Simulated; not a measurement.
# Band line-up in the AlP/GaP superlattice

A superlattice of AlP and GaP along [001], 8 atomic planes of each, on a common in-plane lattice constant of 5.4505 Å (cubic cell); both have the zinc-blende structure. The atoms are relaxed. Colours compare each state's weight in a slice in the middle of either layer; small dots are states that lie mostly near the interfaces. Calculated with the PBE functional (a plane-wave cutoff of 420 eV and 6 × 6 × 2 k-points). Zero is the highest filled state on the path.

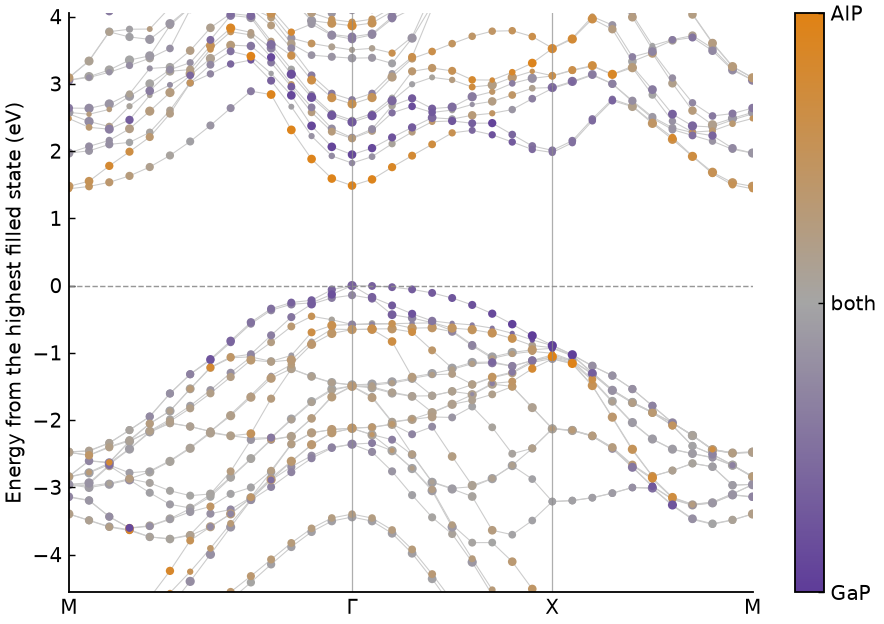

The highest filled state on the path, at Γ, lies mostly on GaP; the lowest empty one, at M, lies mostly on AlP. The gap between them is 1.44 eV, which PBE as a rule makes too small. Electrons would gather on AlP and holes on GaP: a type-II line-up. The functional's gap error differs between the two materials, which can move close edges past each other. AlP is squeezed in the plane: its atomic planes lie 2 % farther apart than in a cubic crystal of that constant. GaP is squeezed in the plane: its atomic planes lie 2 % farther apart than in a cubic crystal of that constant. Strain and the thinness of the layers move the edges, and states at Γ can stem from other points of the layers' own zones, since the long cell folds them together. Spin–orbit coupling is left out.

Run time: 21 s on 8 threads of AMD EPYC 9B14 (Zen 4), shared host (SCF, states at listed k-points, fields at the nuclei and DOS, PBE, AlGaP2, 16 atoms, k-mesh 6×6×2, cutoff 420 eV, dense mesh 10×10×2).
